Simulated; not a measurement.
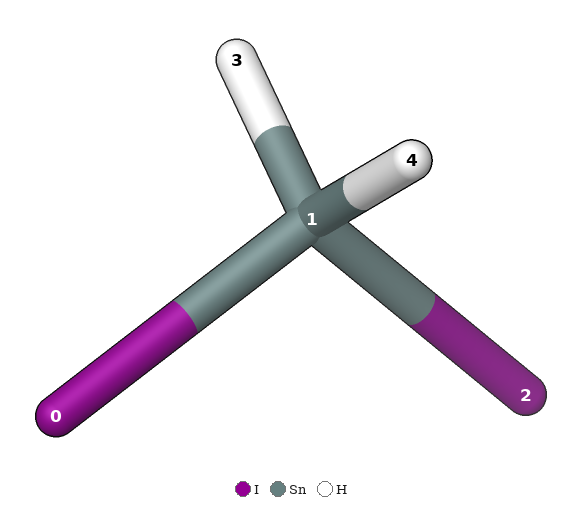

Starting geometry of the run. Atoms are numbered from 0, in the order of the input.

Input:

```yaml
crystal:
  periodic: [false, false, false]
  atoms:
    - {symbol: I, position_ang: [-2.340672, 0.866235, 0.311916]}
    - {symbol: Sn, position_ang: [0.119576, -0.017468, -0.241723]}
    - {symbol: I, position_ang: [1.256371, -0.867852, 2.022080]}
    - {symbol: H, position_ang: [-0.017101, -1.342532, -1.297645]}
    - {symbol: H, position_ang: [1.031625, 1.288017, -0.836130]}
basis:
  gaussian: {orbitals: def2-SVP}
hamiltonian: {xc: {name: PBE}, dispersion: d4}
md: {timestep: 1 fs, n_steps: 30, ensemble: nve, temperature: 700, initial_velocities: maxwell_boltzmann, seed: 367}
```

It was started with:

```sh
dft run in.yaml --threads 4 --pin off --events-out ev --progress --plain --max-ram 10444MiB
```

Result (its end):

```
mean field -22066.63132576 eV, -810.9337439216 hartree, gradient 1.6e-5 eV, S^2 0.000000; 1 other end points of the search recorded, 0 dependent functions left out
the calculation of the forces begins
reference -22066.63136071 eV, -810.9337452062 hartree; 37, 37 occupied and 51, 51 virtual orbitals, 1039 factors
md step    30: t =    30.00 fs  T =   664.0 K  F+E_penalty+E_count = -22066.80116999 eV  E_kin = 0.257485 eV  conserved = -22066.54368459 eV  (24 SCF iters, 3 dispersion substeps)
Total energy: -22066.80120495 eV, -810.9399868667 hartree
Atom 0 at    -2.362230     0.869142     0.343121 Å, force     0.257841    -0.039257    -0.129308 eV/Å
Atom 1 at     0.156390    -0.021556    -0.307220 Å, force    -0.500905    -0.004328     0.772547 eV/Å
Atom 2 at     1.243165    -0.867060     2.052451 Å, force    -0.021584    -0.038717    -0.165369 eV/Å
Atom 3 at    -0.071180    -1.308891    -1.383859 Å, force     0.032251    -0.308746    -0.240329 eV/Å
Atom 4 at     1.126904     1.270144    -0.788794 Å, force     0.232397     0.391049    -0.237541 eV/Å
Dipole moment:     0.202799    -0.012338    -0.401450 e Å
```

Self-consistency was reached.

Cost: a run of the calculation behind this (5 atoms in its input) needed 22 s on 4 threads of Arm Neoverse V2. The host was shared with other jobs. The program was a development build.
